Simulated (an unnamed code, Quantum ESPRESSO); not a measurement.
# Cl-SiSi-Cl chair, 1 layer in an electric field, part 3 of 6

How does Cl-SiSi-Cl chair, 1 layer respond to a gate-like field without added charge?

Quantum ESPRESSO 7.5; plane-wave DFT, PBEsol, GBRV ultrasoft pseudopotentials; geometry and cross-check by the unnamed code with PAW datasets.

So far. Step 3 (Self-consistent run: no field): The run needed 11 iterations to bring the estimated error under 1e-09 Ry; the largest force on any atom, held or free, is 0.21 eV/Å. Step 4 (Electrostatic potential): The vacuum is flat to 0.1 meV/Å, so its level is well defined. Inside the slab the curve depends on the local part of the pseudopotentials; only the vacuum level has a meaning of its own.

### Step 5. Band structure: no field

The density is frozen and the levels are solved along a path.

Contents of f0.bands.in:

```
&control
  prefix = 'f0.bands'
  outdir = './out'
  pseudo_dir = './pseudo'
  calculation = 'bands'
  tefield = .true.
  dipfield = .true.
/
&system
  ibrav = 0
  nat = 4
  ntyp = 2
  ecutwfc = 40
  ecutrho = 200
  occupations = 'smearing'
  smearing = 'fd'
  degauss = 0.004
  edir = 3
  emaxpos = 0.97
  eopreg = 0.04
  eamp = 0.0
  nbnd = 17
/
&electrons
  conv_thr = 1e-07
  mixing_beta = 0.4
  electron_maxstep = 120
  mixing_mode = 'local-TF'
/
ATOMIC_SPECIES
  Cl  35.4500  cl_pbesol_v1.4.uspp.F.UPF
  Si  28.0850  si_pbesol_v1.uspp.F.UPF
CELL_PARAMETERS angstrom
  3.94319777144472 0.00000000000000 0.00000000000000
  -1.97159888572236 3.41490944221731 0.00000000000000
  0.00000000000000 0.00000000000000 22.00000000000000
ATOMIC_POSITIONS crystal
  Cl  0.666666666667 0.333333333333 0.389013454567
  Si  0.666666666667 0.333333333333 0.483568608863
  Si  0.333333333333 0.666666666667 0.516431392993
  Cl  0.333333333333 0.666666666667 0.610986543576
K_POINTS crystal_b
4
  0.0000000000 0.0000000000 0.0000000000 14
  0.5000000000 0.0000000000 0.0000000000 14
  0.3333333333 0.3333333333 0.0000000000 14
  0.0000000000 0.0000000000 0.0000000000 1
```

Launch:

```bash
cp -r out/f0.save out/f0.bands.save
cp out/f0.xml out/f0.bands.xml
OMP_NUM_THREADS=1 mpirun -n 4 pw.x -nk 4 -in f0.bands.in > f0.bands.out
```

The log of the run:

```text
[banner, memory and clock lines left out]
Program PWSCF v.7.5 starts

          URL

     Presently no symmetry can be used with electric field

     Atomic positions and unit cell read from directory:
     ./out/f0.bands.save/

     G-vector sticks info

     bravais-lattice index     =            0
     lattice parameter (alat)  =       7.4516  a.u.
     unit-cell volume          =    1999.1576 (a.u.)^3
     number of atoms/cell      =            4
     number of atomic types    =            2
     number of electrons       =        22.00
     number of Kohn-Sham states=           17
     kinetic-energy cutoff     =      40.0000  Ry
     charge density cutoff     =     200.0000  Ry
     Exchange-correlation= SLA  PW   PSX  PSC
                           (   1   4  10   8   0   0   0)

     celldm(1)=   7.451564  celldm(2)=   0.000000  celldm(3)=   0.000000
     celldm(4)=   0.000000  celldm(5)=   0.000000  celldm(6)=   0.000000

     crystal axes: (cart. coord. in units of alat)
               a(1) = (   1.000000   0.000000   0.000000 )
               a(2) = (  -0.500000   0.866025   0.000000 )
               a(3) = (   0.000000   0.000000   5.579228 )

     reciprocal axes: (cart. coord. in units 2 pi/alat)
               b(1) = (  1.000000  0.577350 -0.000000 )
               b(2) = (  0.000000  1.154701  0.000000 )
               b(3) = (  0.000000 -0.000000  0.179236 )

     PseudoPot. # 1 for Cl read from file:
     ./pseudo/cl_pbesol_v1.4.uspp.F.UPF
     Pseudo is Ultrasoft + core correction, Zval =  7.0
     Generated by new atomic code, or converted to UPF format
     Using radial grid of  909 points,  6 beta functions with:
                l(1) =   0
                l(2) =   0
                l(3) =   1
                l(4) =   1
                l(5) =   2
                l(6) =   2
     Q(r) pseudized with  8 coefficients,  rinner =    1.300   1.300   1.300
                                                       1.300   1.300

     PseudoPot. # 2 for Si read from file:
     ./pseudo/si_pbesol_v1.uspp.F.UPF
     Pseudo is Ultrasoft + core correction, Zval =  4.0
     Generated by new atomic code, or converted to UPF format
     Using radial grid of  899 points,  6 beta functions with:
                l(1) =   0
                l(2) =   0
                l(3) =   1
                l(4) =   1
                l(5) =   2
                l(6) =   2
     Q(r) pseudized with  8 coefficients,  rinner =    0.900   0.900   0.900
                                                       0.900   0.900

     atomic species   valence    mass     pseudopotential
     Cl                7.00    35.45000     Cl( 1.00)
     Si                4.00    28.08500     Si( 1.00)

     No symmetry found

   Cartesian axes

     site n.     atom                  positions (alat units)
         1        Cl     tau(   1) = (   0.5000000   0.2886751   2.1703948  )
         2        Si     tau(   2) = (   0.5000000   0.2886751   2.6979396  )
         3        Si     tau(   3) = (  -0.0000000   0.5773503   2.8812886  )
         4        Cl     tau(   4) = (  -0.0000000   0.5773503   3.4088333  )

     number of k points=    43  Fermi-Dirac smearing, width (Ry)=  0.0040
                       cart. coord. in units 2pi/alat
        k(    1) = (   0.0000000   0.0000000   0.0000000), wk =   0.0465116
        k(    2) = (   0.0357143   0.0206197   0.0000000), wk =   0.0465116
        k(    3) = (   0.0714286   0.0412393   0.0000000), wk =   0.0465116
        k(    4) = (   0.1071429   0.0618590   0.0000000), wk =   0.0465116
        k(    5) = (   0.1428571   0.0824786   0.0000000), wk =   0.0465116
        k(    6) = (   0.1785714   0.1030983   0.0000000), wk =   0.0465116
        k(    7) = (   0.2142857   0.1237179   0.0000000), wk =   0.0465116
        k(    8) = (   0.2500000   0.1443376   0.0000000), wk =   0.0465116
        k(    9) = (   0.2857143   0.1649572   0.0000000), wk =   0.0465116
        k(   10) = (   0.3214286   0.1855769   0.0000000), wk =   0.0465116
        k(   11) = (   0.3571429   0.2061965   0.0000000), wk =   0.0465116
        k(   12) = (   0.3928571   0.2268162   0.0000000), wk =   0.0465116
        k(   13) = (   0.4285714   0.2474358   0.0000000), wk =   0.0465116
        k(   14) = (   0.4642857   0.2680555   0.0000000), wk =   0.0465116
        k(   15) = (   0.5000000   0.2886751   0.0000000), wk =   0.0465116
        k(   16) = (   0.4880952   0.3092948   0.0000000), wk =   0.0465116
        k(   17) = (   0.4761905   0.3299144   0.0000000), wk =   0.0465116
        k(   18) = (   0.4642857   0.3505341   0.0000000), wk =   0.0465116
        k(   19) = (   0.4523810   0.3711537   0.0000000), wk =   0.0465116
        k(   20) = (   0.4404762   0.3917734   0.0000000), wk =   0.0465116
        k(   21) = (   0.4285714   0.4123930   0.0000000), wk =   0.0465116
        k(   22) = (   0.4166667   0.4330127   0.0000000), wk =   0.0465116
        k(   23) = (   0.4047619   0.4536324   0.0000000), wk =   0.0465116
        k(   24) = (   0.3928571   0.4742520   0.0000000), wk =   0.0465116
        k(   25) = (   0.3809524   0.4948717   0.0000000), wk =   0.0465116
        k(   26) = (   0.3690476   0.5154913   0.0000000), wk =   0.0465116
        k(   27) = (   0.3571429   0.5361110   0.0000000), wk =   0.0465116
        k(   28) = (   0.3452381   0.5567306   0.0000000), wk =   0.0465116
        k(   29) = (   0.3333333   0.5773503   0.0000000), wk =   0.0465116
        k(   30) = (   0.3095238   0.5361110   0.0000000), wk =   0.0465116
        k(   31) = (   0.2857143   0.4948717   0.0000000), wk =   0.0465116
        k(   32) = (   0.2619048   0.4536324   0.0000000), wk =   0.0465116
        k(   33) = (   0.2380952   0.4123930   0.0000000), wk =   0.0465116
        k(   34) = (   0.2142857   0.3711537   0.0000000), wk =   0.0465116
        k(   35) = (   0.1904762   0.3299144   0.0000000), wk =   0.0465116
        k(   36) = (   0.1666667   0.2886751   0.0000000), wk =   0.0465116
        k(   37) = (   0.1428571   0.2474358   0.0000000), wk =   0.0465116
        k(   38) = (   0.1190476   0.2061965   0.0000000), wk =   0.0465116
        k(   39) = (   0.0952381   0.1649572   0.0000000), wk =   0.0465116
        k(   40) = (   0.0714286   0.1237179   0.0000000), wk =   0.0465116
        k(   41) = (   0.0476190   0.0824786   0.0000000), wk =   0.0465116
        k(   42) = (   0.0238095   0.0412393   0.0000000), wk =   0.0465116
        k(   43) = (   0.0000000   0.0000000   0.0000000), wk =   0.0465116

     Dense  grid:    95407 G-vectors     FFT dimensions: (  36,  36, 192)

     Smooth grid:    68081 G-vectors     FFT dimensions: (  30,  30, 180)

[...]
-5.3390  -4.6968  -3.3641  -0.8755   0.0689   2.2938   2.5024   3.0402
     3.3655

          k = 0.2857 0.1650 0.0000 (  8579 PWs)   bands (ev):

   -18.2878 -18.1936 -12.1181  -8.9373  -7.1764  -6.8862  -5.9170  -5.7565
    -5.3674  -4.9234  -3.4517  -0.9351   0.1231   2.0995   2.8704   3.5178
     3.5914

          k = 0.3214 0.1856 0.0000 (  8567 PWs)   bands (ev):

   -18.2613 -18.1784 -11.9365  -9.0734  -7.3396  -6.9587  -5.9794  -5.8220
    -5.3944  -5.1168  -3.5276  -1.0143   0.2074   1.8711   3.1725   3.7708
     3.9045

          k = 0.3571 0.2062 0.0000 (  8549 PWs)   bands (ev):

   -18.2367 -18.1652 -11.7423  -9.2539  -7.4635  -7.0164  -6.0340  -5.8740
    -5.4186  -5.2766  -3.5908  -1.0934   0.3066   1.6463   3.3786   3.9709
     4.1103

          k = 0.3929 0.2268 0.0000 (  8531 PWs)   bands (ev):

   -18.2153 -18.1549 -11.5428  -9.4630  -7.5438  -7.0649  -6.0788  -5.9125
    -5.4388  -5.4023  -3.6404  -1.1616   0.4128   1.4383   3.4954   4.0254
     4.3269

          k = 0.4286 0.2474 0.0000 (  8519 PWs)   bands (ev):

   -18.1984 -18.1477 -11.3529  -9.6722  -7.5899  -7.1027  -6.1120  -5.9384
    -5.4930  -5.4540  -3.6760  -1.2130   0.5202   1.2558   3.5529   4.0095
     4.5843

          k = 0.4643 0.2681 0.0000 (  8515 PWs)   bands (ev):

   -18.1874 -18.1438 -11.2026  -9.8390  -7.6127  -7.1269  -6.1324  -5.9532
    -5.5480  -5.4633  -3.6975  -1.2448   0.6172   1.1128   3.5778   3.9910
     4.8524

          k = 0.5000 0.2887 0.0000 (  8512 PWs)   bands (ev):

   -18.1836 -18.1425 -11.1419  -9.9061  -7.6194  -7.1353  -6.1393  -5.9580
    -5.5665  -5.4665  -3.7047  -1.2555   0.6642   1.0503   3.5846   3.9839
     5.0866

          k = 0.4881 0.3093 0.0000 (  8508 PWs)   bands (ev):

   -18.1832 -18.1424 -11.1379  -9.9068  -7.6177  -7.1349  -6.1535  -5.9588
    -5.5644  -5.4690  -3.7276  -1.2112   0.6681   1.0528   3.5377   4.0256
     5.0945

          k = 0.4762 0.3299 0.0000 (  8510 PWs)   bands (ev):

   -18.1821 -18.1419 -11.1260  -9.9089  -7.6126  -7.1338  -6.1951  -5.9613
    -5.5583  -5.4761  -3.7912  -1.0840   0.6798   1.0601   3.4300   4.1179
     5.1174

          k = 0.4643 0.3505 0.0000 (  8494 PWs)   bands (ev):

   -18.1802 -18.1412 -11.1061  -9.9128  -7.6041  -7.1321  -6.2613  -5.9657
    -5.5490  -5.4870  -3.8836  -0.8872   0.6991   1.0720   3.2973   4.2247
     5.1525

          k = 0.4524 0.3712 0.0000 (  8498 PWs)   bands (ev):

   -18.1777 -18.1402 -11.0783  -9.9193  -7.5923  -7.1301  -6.3481  -5.9723
    -5.5374  -5.5006  -3.9920  -0.6359   0.7261   1.0882   3.1537   4.3298
     5.1968

          k = 0.4405 0.3918 0.0000 (  8490 PWs)   bands (ev):

   -18.1745 -18.1390 -11.0427  -9.9292  -7.5772  -7.1280  -6.4504  -5.9815
    -5.5242  -5.5151  -4.1064  -0.3436   0.7613   1.1080   3.0054   4.4207
     5.2308

          k = 0.4286 0.4124 0.0000 (  8474 PWs)   bands (ev):

   -18.1709 -18.1378 -10.9993  -9.9438  -7.5589  -7.1263  -6.5629  -5.9934
    -5.5289  -5.5101  -4.2198  -0.0224   0.8069   1.1308   2.8563   4.4818
     5.2170

          k = 0.4167 0.4330 0.0000 (  8490 PWs)   bands (ev):

   -18.1669 -18.1365 -10.9482  -9.9644  -7.5376  -7.1255  -6.6800  -6.0081
    -5.5403  -5.4958  -4.3279   0.3117   0.8714   1.1552   2.7098   4.4943
     5.1028

          k = 0.4048 0.4536 0.0000 (  8496 PWs)   bands (ev):

   -18.1625 -18.1354 -10.8896  -9.9926  -7.5135  -7.1260  -6.7961  -6.0251
    -5.5480  -5.4824  -4.4277   0.6150   0.9931   1.1797   2.5691   4.4455
     4.8846

          k = 0.3929 0.4743 0.0000 (  8498 PWs)   bands (ev):

   -18.1581 -18.1345 -10.8237 -10.0300  -7.4868  -7.1285  -6.9060  -6.0434
    -5.5512  -5.4711  -4.5166   0.7965   1.2018   1.2583   2.4377   4.3380
     4.6281

          k = 0.3810 0.4949 0.0000 (  8492 PWs)   bands (ev):

   -18.1536 -18.1341 -10.7505 -10.0780  -7.4583  -7.1332  -7.0046  -6.0615
    -5.5495  -5.4634  -4.5926   0.8879   1.2182   1.6320   2.3202   4.1865
     4.3623

          k = 0.3690 0.5155 0.0000 (  8500 PWs)   bands (ev):

   -18.1492 -18.1341 -10.6704 -10.1378  -7.4294  -7.1407  -7.0872  -6.0780
    -5.5429  -5.4610  -4.6535   0.9551   1.2243   2.0449   2.2218   4.0069
     4.0971

          k = 0.3571 0.5361 0.0000 (  8500 PWs)   bands (ev):

   -18.1452 -18.1347 -10.5836 -10.2101  -7.4032  -7.1511  -7.1482  -6.0912
    -5.5315  -5.4653  -4.6975   1.0161   1.2148   2.1480   2.4759   3.8117
     3.8368

          k = 0.3452 0.5567 0.0000 (  8504 PWs)   bands (ev):

   -18.1415 -18.1361 -10.4904 -10.2947  -7.3852  -7.1806  -7.1642  -6.0998
    -5.5158  -5.4771  -4.7236   1.0755   1.1854   2.1034   2.9158   3.5845
     3.6091

          k = 0.3333 0.5774 0.0000 (  8514 PWs)   bands (ev):

   -18.1385 -18.1383 -10.3912 -10.3912  -7.3799  -7.1797  -7.1797  -6.1029
    -5.4960  -5.4959  -4.7321   1.1352   1.1352   2.0891   3.2957   3.4045
     3.4046

          k = 0.3095 0.5361 0.0000 (  8498 PWs)   bands (ev):

   -18.1460 -18.1344 -10.6141 -10.1770  -7.3821  -7.2148  -7.1059  -6.0899
    -5.5472  -5.4449  -4.7024   0.9852   1.2577   2.1363   2.8659   3.0036
     4.2399

          k = 0.2857 0.4949 0.0000 (  8490 PWs)   bands (ev):

   -18.1583 -18.1340 -10.8650  -9.9461  -7.3621  -7.2480  -6.9859  -6.0502
    -5.6012  -5.3802  -4.6252   0.7994   1.3860   2.2465   2.4416   2.6311
     4.9281

          k = 0.2619 0.4536 0.0000 (  8498 PWs)   bands (ev):

   -18.1754 -18.1378 -11.1288  -9.7062  -7.3148  -7.2683  -6.8410  -5.9847
    -5.6437  -5.3024  -4.5139   0.6007   1.5149   2.0694   2.2334   2.4532
     4.9745

          k = 0.2381 0.4124 0.0000 (  8503 PWs)   bands (ev):

   -18.1974 -18.1458 -11.3926  -9.4685  -7.2626  -7.2487  -6.6797  -5.8960
    -5.6672  -5.2106  -4.3759   0.3974   1.5583   1.8415   1.9391   2.6164
     4.6344

          k = 0.2143 0.3712 0.0000 (  8539 PWs)   bands (ev):

   -18.2236 -18.1579 -11.6469  -9.2481  -7.2162  -7.1724  -6.5098  -5.7886
    -5.6686  -5.1014  -4.2147   0.1913   1.3418   1.6625   1.9368   2.8107
     4.2700

          k = 0.1905 0.3299 0.0000 (  8547 PWs)   bands (ev):

   -18.2531 -18.1735 -11.8847  -9.0622  -7.1143  -7.0930  -6.3389  -5.6707
    -5.6479  -4.9676  -4.0325  -0.0172   1.0991   1.4185   2.1238   3.0010
     3.9329

          k = 0.1667 0.2887 0.0000 (  8551 PWs)   bands (ev):

   -18.2846 -18.1915 -12.1012  -8.9236  -7.0171  -6.9485  -6.1727  -5.6077
    -5.5542  -4.7979  -3.8325  -0.2272   0.8957   1.2056   2.3331   3.1413
     3.6392

          k = 0.1429 0.2474 0.0000 (  8553 PWs)   bands (ev):

   -18.3166 -18.2109 -12.2931  -8.8342  -6.9502  -6.7240  -6.0149  -5.5528
    -5.4512  -4.5817  -3.6210  -0.4376   0.7409   1.0207   2.5349   3.1110
     3.4077

          k = 0.1190 0.2062 0.0000 (  8585 PWs)   bands (ev):

   -18.3474 -18.2302 -12.4582  -8.7850  -6.8958  -6.4600  -5.8689  -5.4887
    -5.3684  -4.3139  -3.4083  -0.6478   0.6380   0.8610   2.6642   2.6929
     3.2366

          k = 0.0952 0.1650 0.0000 (  8583 PWs)   bands (ev):

   -18.3752 -18.2483 -12.5950  -8.7630  -6.8546  -6.1835  -5.7407  -5.4196
    -5.3064  -3.9974  -3.2082  -0.8592   0.5869   0.7244   2.0802   2.6505
     3.0979

          k = 0.0714 0.1237 0.0000 (  8587 PWs)   bands (ev):

   -18.3987 -18.2637 -12.7022  -8.7566  -6.8258  -5.9240  -5.6390  -5.3487
    -5.2630  -3.6430  -3.0359  -1.0757   0.5815   0.6080   1.4851   2.5590
     2.9844

          k = 0.0476 0.0825 0.0000 (  8583 PWs)   bands (ev):

   -18.4164 -18.2756 -12.7793  -8.7574  -6.8074  -5.7104  -5.5694  -5.2828
    -5.2354  -3.2738  -2.9045  -1.3015   0.5035   0.6069   1.0061   2.4678
     2.9004

          k = 0.0238 0.0412 0.0000 (  8551 PWs)   bands (ev):

   -18.4275 -18.2830 -12.8257  -8.7598  -6.7972  -5.5683  -5.5305  -5.2349
    -5.2212  -2.9459  -2.8228  -1.5195   0.3951   0.6392   0.7286   2.4056
     2.8492

          k = 0.0000 0.0000 0.0000 (  8573 PWs)   bands (ev):

   -18.4312 -18.2856 -12.8412  -8.7610  -6.7940  -5.5181  -5.5181  -5.2173
    -5.2173  -2.7952  -2.7952  -1.6292   0.3350   0.6536   0.6536   2.3837
     2.8319

     XML data file, pseudopotentials, collected wavefunctions

[key lines of the parts left out:]
Dipole field         -0.0000 Ry au,
```

Band numbers count within the set of bands kept for display. Electronic bands along the path, in eV, zero at the highest filled level of the SCF mesh; v1 is the highest filled band, c1 the lowest empty one:

```csv
point,v4,v3,v2,v1,c1,c2,c3,c4
Γ,-2.42,-2.42,0.00,0.00,1.17,3.13,3.45,3.45
M,-3.16,-2.77,-2.67,-0.91,1.54,3.46,3.85,6.38
K,-3.31,-2.70,-2.70,-1.94,3.93,3.93,4.88,6.09
Γ,-2.42,-2.42,0.00,0.00,1.17,3.13,3.45,3.45
```

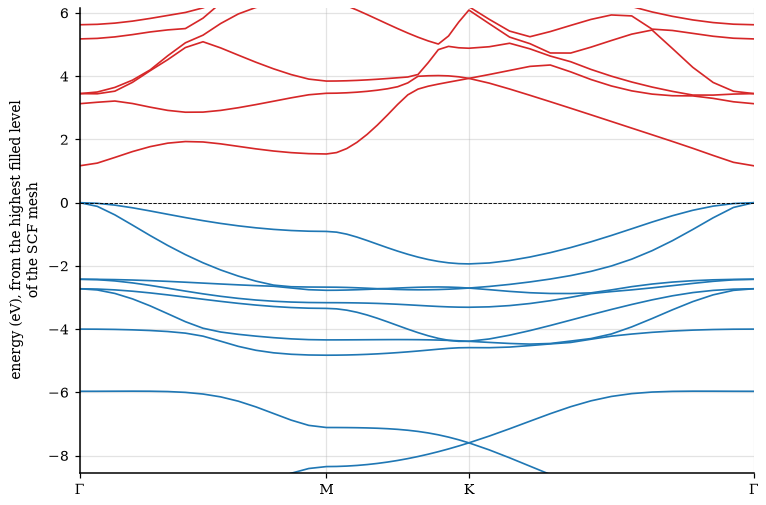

Electronic bands along the path; lines of filled and empty bands in two colours.

Along this path the valence top lies at Γ and the conduction bottom at Γ.

### Step 6. Ground state: field 0.1 V/Å

eamp is the field in Hartree atomic units (1 a.u. = 51.42 V/Å). With dipfield on, it is the field in the vacuum beside an isolated sheet. The run starts from the density of the one before.

Contents of f1.in:

```
&control
  prefix = 'f1'
  outdir = './out'
  pseudo_dir = './pseudo'
  calculation = 'scf'
  tprnfor = .true.
  tefield = .true.
  dipfield = .true.
/
&system
  ibrav = 0
  nat = 4
  ntyp = 2
  ecutwfc = 40
  ecutrho = 200
  occupations = 'smearing'
  smearing = 'fd'
  degauss = 0.004
  edir = 3
  emaxpos = 0.97
  eopreg = 0.04
  eamp = 0.00194469
/
&electrons
  conv_thr = 1e-09
  mixing_beta = 0.4
  electron_maxstep = 120
  mixing_mode = 'plain'
  startingpot = 'file'
/
ATOMIC_SPECIES
  Cl  35.4500  cl_pbesol_v1.4.uspp.F.UPF
  Si  28.0850  si_pbesol_v1.uspp.F.UPF
CELL_PARAMETERS angstrom
  3.94319777144472 0.00000000000000 0.00000000000000
  -1.97159888572236 3.41490944221731 0.00000000000000
  0.00000000000000 0.00000000000000 22.00000000000000
ATOMIC_POSITIONS crystal
  Cl  0.666666666667 0.333333333333 0.389013454567
  Si  0.666666666667 0.333333333333 0.483568608863
  Si  0.333333333333 0.666666666667 0.516431392993
  Cl  0.333333333333 0.666666666667 0.610986543576
K_POINTS automatic
  12 12 1 0 0 0
```

Launch:

```bash
cp -r out/f0.save out/f1.save
OMP_NUM_THREADS=1 mpirun -n 4 pw.x -nk 4 -in f1.in > f1.out
```

The log of the run:

```text
[banner, memory and clock lines left out]
Program PWSCF v.7.5 starts
[...]
number of electrons       =        22.00
     number of Kohn-Sham states=           15
     kinetic-energy cutoff     =      40.0000  Ry
     charge density cutoff     =     200.0000  Ry
[...]
number of k points=    74  Fermi-Dirac smearing, width (Ry)=  0.0040
[...]
Dense  grid:    95407 G-vectors     FFT dimensions: (  36,  36, 192)
[...]
The initial density is read from file :
[...]
negative rho (up, down):  2.880E-02 0.000E+00
[...]
Starting wfcs are   16 randomized atomic wfcs
[...]
negative rho (up, down):  2.884E-02 0.000E+00
[...]
estimated scf accuracy    <       0.00411347 Ry
[...]
negative rho (up, down):  2.884E-02 0.000E+00
[...]
estimated scf accuracy    <       0.00788485 Ry
[...]
negative rho (up, down):  2.884E-02 0.000E+00
[...]
estimated scf accuracy    <       0.00001113 Ry
[...]
negative rho (up, down):  2.883E-02 0.000E+00
[...]
estimated scf accuracy    <       0.00000164 Ry
[...]
negative rho (up, down):  2.882E-02 0.000E+00
[...]
estimated scf accuracy    <       0.00000004 Ry
[...]
negative rho (up, down):  2.881E-02 0.000E+00
[...]
estimated scf accuracy    <          7.4E-09 Ry
[...]
negative rho (up, down):  2.881E-02 0.000E+00
[...]
estimated scf accuracy    <          1.5E-09 Ry
[...]
negative rho (up, down):  2.880E-02 0.000E+00
[...]
Computed dipole along edir(3) :
        Dipole                0.0790 Ry au,          0.2008 Debye
        Dipole field          0.0005 Ry au,
        E field amplitude [Ha a.u.]:  1.9447E-03
        Potential amp.        0.1156 Ry
        Total length         39.9110 bohr
[...]
the Fermi energy is    -2.1674 ev
!    total energy              =     -85.71902122 Ry
     estimated scf accuracy    <          1.7E-10 Ry
     smearing contrib. (-TS)   =      -0.00000005 Ry
     internal energy E=F+TS    =     -85.71902117 Ry
[...]
one-electron contribution =    -418.54261333 Ry
     hartree contribution      =     213.17726303 Ry
     xc contribution           =     -27.14727316 Ry
     ewald contribution        =     146.79387028 Ry
     electric field correction =      -0.00026799 Ry
     convergence has been achieved in   8 iterations
     negative rho (up, down):  2.880E-02 0.000E+00
[...]
Total force =     0.012153     Total SCF correction =     0.000031
[...]
```

Read from the output:

```
free energy                          : -1166.2667 eV
Fermi energy                         : -2.167 eV
dipole along the normal              : 0.04181 e·Å
valence top, on the run's zero       : -2.779 eV
conduction bottom, on the run's zero : -1.613 eV
```

The dipole goes from -0.0000 to 0.0418 e Å, 0.4183 e Å per V/Å.

### Step 7. Potential by pp.x

Contents of f1.pot.in:

```
&inputpp
  prefix = 'f1'
  outdir = './out'
  filplot = 'f1.pot.dat'
  plot_num = 11
/
```

Launch:

```bash
OMP_NUM_THREADS=1 mpirun -n 4 pp.x -in f1.pot.in > f1.pot.out
```

This step gave:

```
slope of the potential above                                          : 0.1000 eV/Å
upper vacuum line continued to the top atoms, over the valence top    : 5.788 eV
slope of the potential below                                          : 0.09999 eV/Å
lower vacuum line continued to the bottom atoms, over the valence top : 5.861 eV
```

The slope in the vacuum is 0.100 eV/Å for an applied 0.10 V/Å, as it should be.

(Part 3 of 6 ends here.)

[Logs are printed without paths, hosts, clocks, repeated set-up lines and the standing remarks that a program may print on its own settings, such as how far it seeks lower states.]

[Hosts, paths, dates, database ids (printed as entryN), source tags and the programs' standing remarks are cut or masked in the printed files.]

[Maps of the electrostatic potential energy from the unnamed code leave out the sawtooth potential of an applied field or a dipole correction, so their vacuum need not be flat; planar profiles and work functions include it.]
